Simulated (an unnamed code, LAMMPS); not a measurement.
# Glassy 45SiO2-29Al2O3-13K2O-13BaO (mol %) (131 atoms): a short ab initio trajectory, part 3 of 3

How do the atoms of glassy 45SiO2-29Al2O3-13K2O-13BaO (mol %) (131 atoms) move, and what local order do they keep?

unnamed code; Kohn-Sham DFT, RPBE, PAW (set soft_2), plane waves.

The cell: 17 Si, 22 Al, 10 K, 5 Ba and 77 O. The quench rate of 50 K/ps is many orders above laboratory rates. The network of bonds at the start is that of the classical potential that made the cell. Sampling is at Γ alone, for a cell whose shortest periodic width is 12 Å. The levels lack spin–orbit coupling.

So far, density (g/cm³): step 4 (distances and neighbours late in the run) 3.10.

**5. Single point at the last frame**

The last frame is solved again with fuller output, to read the electronic structure of a thermally displaced geometry.

The input, input.yaml:

```yaml
crystal:
  lattice:
    - [12.18463, 0.0, 0.0]
    - [0.0, 12.18463, 0.0]
    - [0.0, 0.0, 12.18463]
  atoms:
    - { symbol: Si, position: [0.17114, 0.98153, 0.89431] }
    - { symbol: Si, position: [0.66971, 0.47831, 0.50371] }
    - { symbol: Si, position: [0.79886, 0.34314, 0.67928] }
    - { symbol: Si, position: [0.13334, 0.58386, 0.14019] }
    - { symbol: Si, position: [0.72682, 0.68559, 0.38441] }
    - { symbol: Si, position: [0.75937, 0.89068, 0.03612] }
    - { symbol: Si, position: [0.84302, 0.08583, 0.62702] }
    - { symbol: Si, position: [0.06524, 0.7883, 0.98237] }
    - { symbol: Si, position: [0.30793, 0.83234, 0.45564] }
    - { symbol: Si, position: [0.60854, 0.95244, 0.2225] }
    - { symbol: Si, position: [0.1226, 0.63993, 0.39715] }
    - { symbol: Si, position: [0.07588, 0.99856, 0.12041] }
    - { symbol: Si, position: [0.23635, 0.04596, 0.32031] }
    - { symbol: Si, position: [0.45256, 0.64188, 0.87035] }
    - { symbol: Si, position: [0.88968, 0.10945, 0.26481] }
    - { symbol: Si, position: [0.57975, 0.44245, 0.80716] }
    - { symbol: Si, position: [0.78035, 0.65254, 0.12798] }
    - { symbol: Al, position: [0.05665, 0.33333, 0.15146] }
    - { symbol: Al, position: [0.99548, 0.49638, 0.74344] }
    - { symbol: Al, position: [0.93607, 0.03098, 0.86247] }
    - { symbol: Al, position: [0.07323, 0.41262, 0.42495] }
    - { symbol: Al, position: [0.49804, 0.72115, 0.30867] }
    - { symbol: Al, position: [0.4229, 0.26558, 0.72145] }
    - { symbol: Al, position: [0.06768, 0.24378, 0.85922] }
    - { symbol: Al, position: [0.89014, 0.28782, 0.97976] }
    - { symbol: Al, position: [0.26477, 0.22147, 0.02937] }
    - { symbol: Al, position: [0.4482, 0.14364, 0.18183] }
    - { symbol: Al, position: [0.69937, 0.23554, 0.11687] }
    - { symbol: Al, position: [0.69442, 0.44902, 0.02527] }
    - { symbol: Al, position: [0.03917, 0.18113, 0.45233] }
    - { symbol: Al, position: [0.57081, 0.39001, 0.25533] }
    - { symbol: Al, position: [0.40035, 0.0804, 0.90705] }
    [... 93 atom lines left out ...]
    - { symbol: O, position: [0.00927, 0.68474, 0.46359] }
    - { symbol: O, position: [0.59588, 0.66403, 0.39731] }
    - { symbol: O, position: [0.63197, 0.42849, 0.38688] }
    - { symbol: O, position: [0.44054, 0.21539, 0.86288] }
    - { symbol: O, position: [0.92007, 0.30893, 0.11949] }
    - { symbol: O, position: [0.85795, 0.01845, 0.74055] }
kpoints:
  mp_grid: { grid: [1, 1, 1] }
hamiltonian:
  xc: rpbe
scf:
  occupations: { method: fixed }
output:
  forces: true
  stress: true
  populations: true
  dos:
    method: { smearing: { sigma: 0.1 } }
    de: 0.1
    projected: { site_lists: { Al: [Al], Ba: [Ba], K: [K], O: [O], Si: [Si] } }
  eigenvalues: true
  write_density: true
  write_potential: true
  volumetric_format: npy
  elf: true
```

Command:

```
> dft run input.yaml --threads 4 --pin off --max-ram 8192MiB --backend cpu --events-out ev --progress --plain --runs-dir out
```

Numbers of over 12 decimals in the logs are rounded to 6 here.

Output:

```text
[...]
Crystal: 131 atoms, lattice volume = 1808.994 Å³
Basis set: ecut = 420 eV, 35513 PW (Γ), exchange–correlation on 180×180×180 points (8 copies of the dense FFT grid, shifted against one another)
Bands: 499, of which v1, the nominal top of the filled ones, is band 368 counted from 1 (367 counted from 0)
Symmetry: 1 space group operations
[...]
k-points: 1
[...]
SCF iter   1: F=—  HF=-111946.841813 eV  |F-HF|=—  |Δ(HF+E_count)|=         —  Δρ=4.45e-3  dr2=4.27e-1  ethr=1.77e-3  ⟨swp⟩=5.0  Hψ=1812  notcnv=0  defer=128
[...]
SCF iter  10: F=-111946.794137 eV  HF=-111946.794137 eV  |F-HF|=5.16e-8  |Δ(HF+E_count)|=   7.10e-8  Δρ=1.80e-6  dr2=6.19e-8  ethr=1.36e-11  ⟨swp⟩=24.0  Hψ=5322  notcnv=0
SCF 1 converged in 10 iterations: F = -111946.794137 eV  dr2 = 6.19e-8
[...]
SCF converged after 10 iterations
Free energy (F): -111946.794137 eV
[...]
Internal energy: -111946.794137 eV  (E = F + TS)
E sigma→0 (E₀):  -111946.794137 eV
Fermi energy:    5.684511 eV
[...]
--- Forces (eV/Å), atoms counted from 1 ---
  atom   1  Si     3.52477367    -2.09503414     2.49352916
  atom   2  Si     2.09159762     0.16635658    -0.77465383
  atom   3  Si    -1.35839993     2.06964139     0.62610740
  atom   4  Si     0.07687320     1.12455874     0.74955395
  atom   5  Si     0.43621747    -1.29106058     1.57213529
  atom   6  Si     0.19230723     2.54199385    -3.22154964
  atom   7  Si     3.23450950     1.07740302    -0.09331066
  atom   8  Si     0.10939975     1.54262502     0.08126983
  atom   9  Si    -0.54101761     0.09648477     0.41002998
  atom  10  Si    -0.36364522    -0.94518915     0.97581565
  atom  11  Si     1.18316345     3.16137518    -0.51054944
  atom  12  Si     1.25430570     2.17401270     1.29564580
  atom  13  Si     0.25513072     1.21798049     0.75444249
  atom  14  Si    -0.73072968     0.00660218     1.56295276
[...]
atom 130  O      0.77085881    -0.31416496     0.50718566
  atom 131  O     -0.52266060    -0.02288920     0.01502039
  max |Σ_I F_I| component: 1.39e-4 eV/Å
--- Stress (GPa, compression-positive) ---
        3.155657      -0.503389       0.995384
       -0.503398       6.073508      -1.377986
        0.995390      -1.377975       2.994602
  P = ⅓ Tr σ = 4.0746 GPa (40.746 kbar)
--- Band table (eV) ---
[...]
--- Löwdin populations: 131 sites ---
  site symbol       q [e]
     0     Si      2.3238
     1     Si      2.3490
     2     Si      2.2694
[...]
130      O      6.8694
  spilling = 0.010903 (of n_electrons = 736.000000)
```

Elapsed: 53 s, on 4 threads of AMD EPYC 7R43, shared host; peak memory 2.8 GiB; 3.3 min of CPU time.

Numbers from this run:

```
free energy                                      : -111946.7941 eV
free energy per atom                             : -854.5557 eV/atom
SCF cycles                                       : 10
pressure                                         : 4.075 GPa
r.m.s. force component                           : 1.081 eV/Å
longest force                                    : 5.589 eV/Å
Fermi energy                                     : 5.685 eV
gap (highest filled to lowest empty level) : 2.856 eV
spilling of the projection                       : 0.0109
```

Length of the force by element:

| element | coordination | atoms | mean length of the force (eV/Å) | spread | least | most |
| --- | --- | --- | --- | --- | --- | --- |
| Al | all | 22 | 1.74 | 0.753 | 0.886 | 4.21 |
| Ba | all | 5 | 0.539 | 0.196 | 0.381 | 0.915 |
| K | all | 10 | 0.757 | 0.260 | 0.455 | 1.20 |
| O | all | 77 | 1.60 | 0.837 | 0.390 | 5.59 |
| Si | all | 17 | 2.44 | 1.08 | 0.686 | 4.80 |

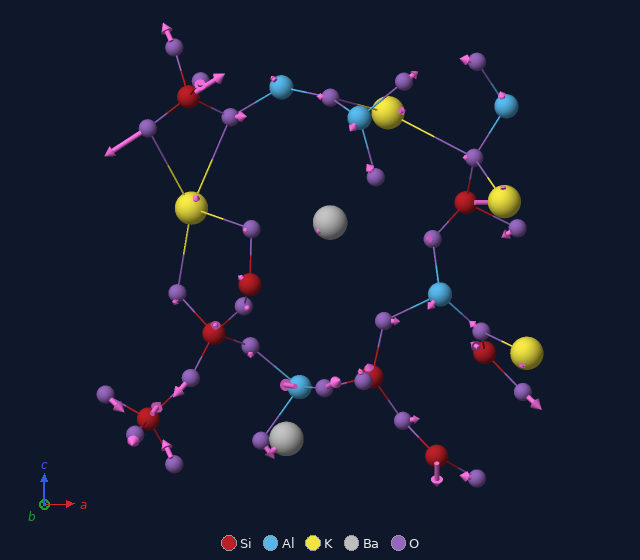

Forces as arrows; the longest in the cell is 5.59 eV/Å. Drawn is a slice 4 Å thick, seen along the normal of the ac plane.

Löwdin charges by element (they lack the spilled electrons, 0.061 e an atom on average):

| element | coordination | atoms | mean charge (e) | spread | least | most |
| --- | --- | --- | --- | --- | --- | --- |
| Al | all | 22 | 1.28 | 0.045 | 1.18 | 1.37 |
| Ba | all | 5 | 1.94 | 0.0223 | 1.91 | 1.96 |
| K | all | 10 | 0.889 | 0.0173 | 0.860 | 0.917 |
| O | all | 77 | -0.875 | 0.0689 | -1.13 | -0.757 |
| Si | all | 17 | 1.68 | 0.0403 | 1.58 | 1.75 |

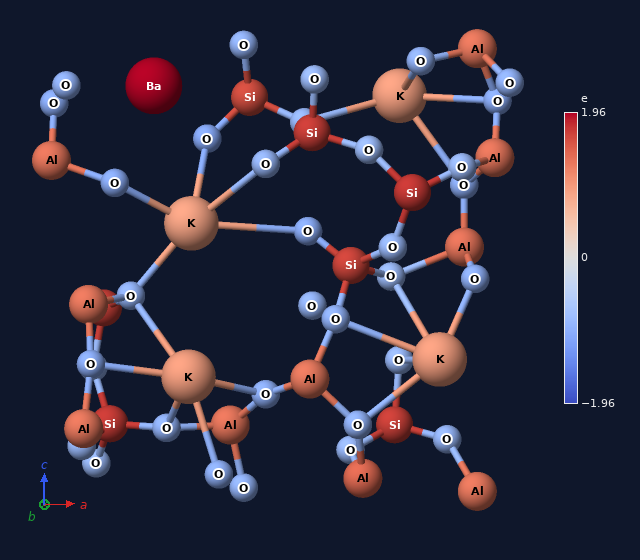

Atoms coloured by Löwdin charge. Drawn is a slice 4 Å thick, seen along the normal of the ac plane. Bonds to atoms that aren't drawn are left out.

Density of states as counts of states in windows of 1 eV (from the Fermi level), total and the larger projections:

| from (eV) | to (eV) | total | O p |
| --- | --- | --- | --- |
| -10 | -9 | 11.6 | 7.6 |
| -9 | -8 | 10.1 | 6.9 |
| -8 | -7 | 19.6 | 14.3 |
| -7 | -6 | 39.8 | 30.2 |
| -6 | -5 | 43.0 | 33.5 |
| -5 | -4 | 66.9 | 56.0 |
| -4 | -3 | 85.3 | 76.0 |
| -3 | -2 | 94.5 | 87.7 |
| -2 | -1 | 70.4 | 66.2 |
| -1 | 0 | 19.6 | 18.5 |
| 0 | 1 | 1.1 | 1.0 |
| 1 | 2 | 0.0 | 0.0 |
| 2 | 3 | 1.9 | 0.1 |
| 3 | 4 | 2.9 | 0.2 |
| 4 | 5 | 23.3 | 2.2 |

With fixed occupations the program's Fermi level is the highest filled level; weight inside the gap is the broadening of levels at its edges.

Between -26 and -10 eV lie 246 more states.

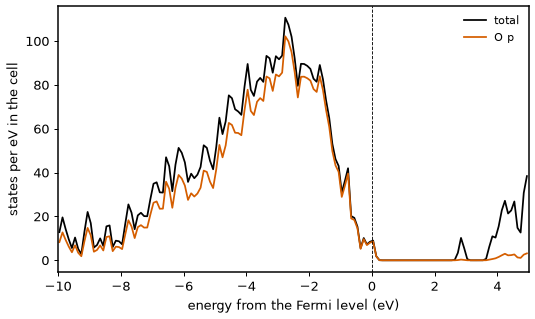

Total and projected density of states, with the broadening of the input.

The levels nearest the highest filled one (over half full), pooled over k-points and spins:

| level less the highest filled one (eV) | occupation |
| --- | --- |
| -0.756 | 2 |
| -0.734 | 2 |
| -0.533 | 2 |
| -0.504 | 2 |
| -0.238 | 2 |
| 0 | 2 |
| 2.86 | 0 |
| 3.82 | 0 |
| 4.01 | 0 |
| 4.14 | 0 |
| 4.22 | 0 |
| 4.26 | 0 |

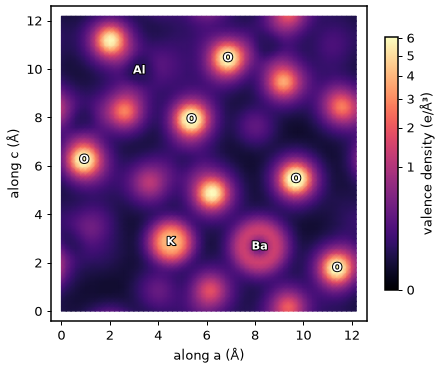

Valence density in the ac plane at fractional y = 0.215, with atoms of Al and K and Ba and O within 0.2 Å of it. It is the smooth field of the valence electrons, not physical close to the nuclei. The map starts off the cell's origin, so that atoms lie inside it. The colour scale is stretched toward low values.

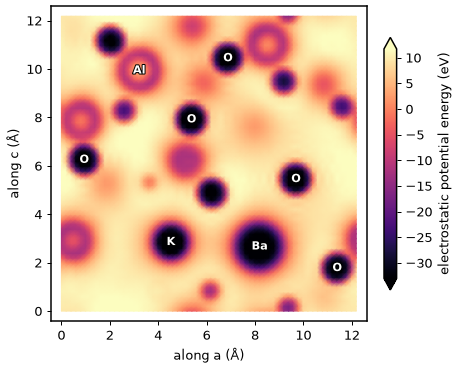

Electrostatic potential energy in the ac plane at fractional y = 0.215, with atoms of Al and K and Ba and O within 0.2 Å of it. With pseudopotentials it is smooth inside the atoms' cores, unlike the true potential. The map starts off the cell's origin, so that atoms lie inside it.

Mean Löwdin charges: Al +1.28, Ba +1.94, K +0.89, O -0.88, Si +1.68 e (they miss 1.1 % of the electrons, so they add up to more than the cell's charge).

Local excerpt of 16 atoms (numbers count through the whole input) about O98, which bears the longest force; x, y, z are measured from there.

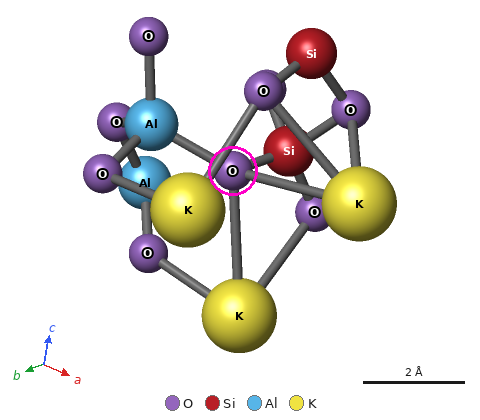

The atoms of the table, within 3.4 Å (arrows a, b, c point along x, y, z); some may hide others; the central atom is ringed.

| atom | x | y | z | distance (Å) | bonds | Löwdin charge (e) | Fx | Fy | Fz (eV/Å) |
| --- | --- | --- | --- | --- | --- | --- | --- | --- | --- |
| O98 | 0.00 | 0.00 | 0.00 | 0.00 | 4 | -0.85 | -4.66 | 0.42 | -3.06 |
| Si1 | 1.20 | 0.06 | 0.91 | 1.50 | 4 | 1.68 | 3.52 | -2.10 | 2.49 |
| Al20 | -1.67 | 0.66 | 0.52 | 1.87 | 4 | 1.35 | -0.40 | -0.38 | 0.91 |
| O96 | 0.83 | 0.79 | 2.29 | 2.56 | 2 | -0.77 | -0.98 | 1.19 | 2.25 |
| O102 | 2.47 | 0.78 | 0.24 | 2.60 | 3 | -0.82 | 1.23 | -1.01 | 0.15 |
| O81 | 1.43 | -1.63 | 1.51 | 2.64 | 4 | -0.86 | 0.02 | 1.71 | -0.63 |
| O91 | -1.07 | -2.43 | 0.75 | 2.76 | 4 | -0.89 | 0.12 | 0.21 | 0.69 |
| O131 | -2.62 | 0.51 | -0.96 | 2.84 | 4 | -0.87 | -0.52 | -0.02 | 0.02 |
| K48 | 1.34 | 0.93 | -2.42 | 2.92 | 7 | 0.89 | 0.20 | -0.60 | 0.56 |
| O58 | 0.05 | 2.73 | -1.14 | 2.96 | 3 | -0.91 | 0.53 | 0.75 | -1.15 |
| O89 | -1.48 | 2.38 | 1.05 | 2.99 | 3 | -0.87 | -0.68 | -1.97 | 0.17 |
| Si8 | -0.09 | -2.30 | 1.98 | 3.04 | 4 | 1.64 | 0.11 | 1.54 | 0.08 |
| K47 | 1.41 | -2.76 | -0.83 | 3.21 | 5 | 0.86 | -0.07 | -0.08 | -0.44 |
| O95 | -2.58 | -0.12 | 1.90 | 3.21 | 2 | -0.83 | -1.44 | -0.68 | 0.31 |
| Al24 | -0.06 | 3.25 | 0.48 | 3.29 | 4 | 1.28 | 1.66 | -0.15 | 0.09 |
| K44 | -1.90 | -1.87 | -2.04 | 3.36 | 6 | 0.90 | -0.02 | 0.21 | 0.42 |

The column of bonds counts only the pairs O-Al within 2.38 Å, O-Si within 2.16 Å, O-K within 3.33 Å, O-Ba within 3.29 Å; other neighbours, such as metal atoms beside each other in a compound, aren't counted, and periodic images can show an atom twice.

**6. Outcome**

- mean temperature, second half: 581.8 K
- temperature swing, second half: 19.44 K
- mean pressure, second half: 5.665 GPa
- slope of the conserved energy against time, by least squares: -0.0064 meV/atom/ps
- free energy per atom: -854.5557 eV/atom
- pressure: 4.075 GPa
- r.m.s. force component: 1.081 eV/Å
- gap (highest filled to lowest empty level): 2.856 eV
- wall time of the 2 DFT runs: 34 min

What this shows: Over the second half of 104 fs the temperature averages 582 K with swings of 19 K r.m.s. The conserved energy stays within 0.16 meV/atom, peak to peak. The mean temperature of 582 K lies well off the 400 K of the input: without a thermostat, the energy that the start releases heats the cell. The run spans 0.10 ps, too short for its means to be equilibrium values. 78 % of the oxygens bridge two formers (Si and Al) and 8 % are non-bridging; 14 % join three. The highest filled and lowest empty levels differ by 2.86 eV (at Γ alone); a semilocal functional tends to put such gaps too low. In a disordered cell it changes from sample to sample, and tail or defect levels can set it.

**Limits.** The stress is far from hydrostatic: its diagonal is 3.2, 6.1, 3.0 GPa, compression counted positive. The pressure of 4.1 GPa is that of one thermal frame at a volume set beforehand, without the kinetic term.

[Logs are printed without paths, hosts, clocks, repeated set-up lines and the standing remarks that a program may print on its own settings, such as how far it seeks lower states.]

[Hosts, paths, dates, database ids (printed as entryN), source tags and the programs' standing remarks are cut or masked in the printed files.]
